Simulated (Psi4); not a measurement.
## Run report: SiH$_{2}$, single-point calculation

- system: SiH$_{2}$, SMILES [SiH2]
- method: OLCCD/6-31G, RHF (Psi4 1.11)

The geometry comes from this level: PBE0-D4/def2-TZVP.

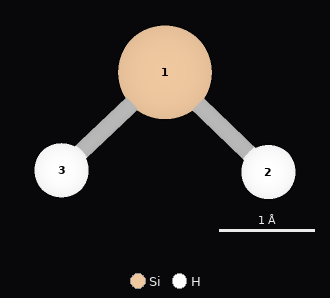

*The structure as given in the input (ball-and-stick view, seen at a tilt; atoms are numbered from 1 in the order of the input).*

Bond lengths as drawn: H–Si 1.53 Å.

### The input (calc.py)
```python
import psi4

psi4.set_memory('1600 MB')
psi4.set_num_threads(1)
psi4.set_output_file('output.dat', False)

molecule = psi4.geometry("""
0 1
Si    -0.491200     0.468600    -0.213600
H      0.840300     0.578600     0.522500
H     -0.349100    -1.047200    -0.308900
""")

psi4.set_options({
    'reference': 'rhf',
    'scf_type': 'df',
    'freeze_core': True,
    'cc_type': 'df',
    'soscf': True,
    'qc_module': 'detci',
})

e_tot = psi4.energy('olccd/6-31G')
print(f'total energy {e_tot:.8f} hartree = {e_tot * 27.211386:.5f} eV')
```

Run on 1 thread of Intel Xeon (Sapphire Rapids), 16 GiB of memory available, shared host.

Launch command:
```bash
python calc.py
```

### Log
```
Psi4 1.11 release
```

### Standard output
```
Traceback (most recent call last):
psi4.driver.p4util.exceptions.ManagedMethodError: Method=olccd is not available for target derivative level (dertype=0) under conditions CC_TYPE=DF, REFERENCE=RHF, FREEZE_CORE=1, QC_MODULE=DETCI. See

During handling of the above exception, another exception occurred:

Traceback (most recent call last):
psi4.driver.p4util.exceptions.ManagedMethodError: Method=olccd is not available for target derivative level (dertype=0) under conditions CC_TYPE=DF, REFERENCE=RHF, FREEZE_CORE=1, QC_MODULE=DETCI. See

During handling of the above exception, another exception occurred:

Traceback (most recent call last):
  [frames left out]
psi4.driver.p4util.exceptions.MissingMethodError: Method=olccd is not available for any derivative level under conditions CC_TYPE=DF, REFERENCE=RHF, FREEZE_CORE=1, QC_MODULE=DETCI. See Or did you mean? lccd ccd bccd lccsd
```

### What the run reported

- outcome: refused by the program

Settings chosen away from the usual ones: soscf set to true; qc_module set to detci. The program refused the input: “psi4.driver.p4util.exceptions.MissingMethodError: Method=olccd is not available for any derivative level under conditions CC_TYPE=DF, REFERENCE=RHF, FREEZE_CORE=1, QC_MODULE=DETCI. See Or did you mean? lccd ccd bccd lccsd”

Time and hardware: the Psi4 run behind this (3 atoms in its input) lasted 1.1 s of wall time on one thread of Intel Xeon Platinum 8488C (Sapphire Rapids). The machine was shared with other jobs.
